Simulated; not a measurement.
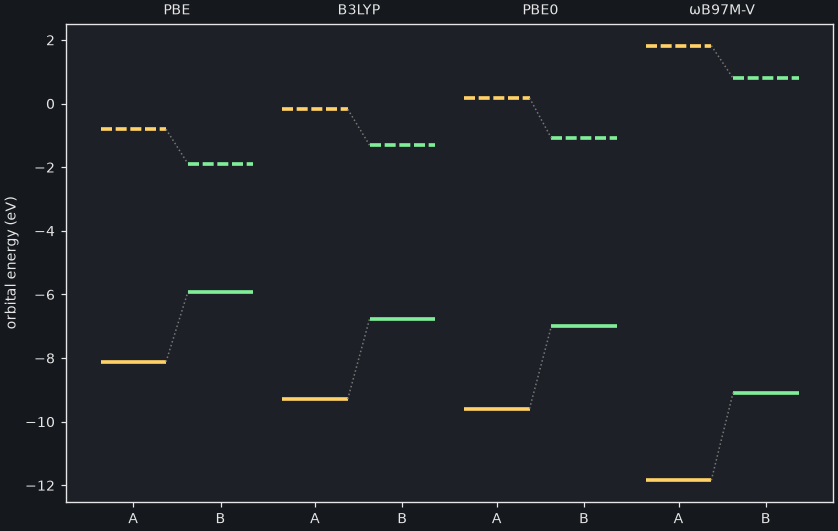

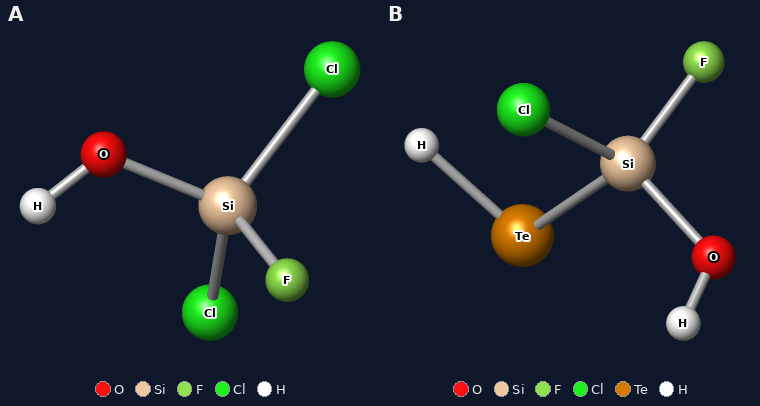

One change: A, SiHOCl₂F (SMILES O[Si](F)(Cl)Cl), becomes B, SiH₂TeOClF (SMILES O[Si@](F)(Cl)[TeH]). Cl on Si is replaced by TeH. HOMO (solid) and LUMO (dashed) computed in def2-TZVPP at PBE0-D4/def2-TZVP geometries, both minima by their frequencies, gas phase. Empty levels above zero depend strongly on the basis.

**What does the change do to HOMO and LUMO?**

PBE: the HOMO rises by 2.19 eV, the LUMO falls by 1.08 eV, and the separation goes from 7.31 to 4.04 eV. B3LYP: the HOMO rises by 2.52 eV, the LUMO falls by 1.13 eV, and the separation goes from 9.11 to 5.46 eV. PBE0: the HOMO rises by 2.59 eV, the LUMO falls by 1.26 eV, and the separation goes from 9.77 to 5.91 eV. ωB97M-V: the HOMO rises by 2.75 eV, the LUMO falls by 1.03 eV, and the separation goes from 13.66 to 9.88 eV.

**Do the functionals agree on the effect?**

They agree on the direction for both levels; the HOMO shift lies between 2.19 and 2.75 eV and the LUMO shift between −1.26 and −1.03 eV, while the separations themselves differ by up to 6.4 eV between functionals.

Known limits of this run: core potentials past krypton; spin-orbit coupling is left out, and with Te it can shift these values.
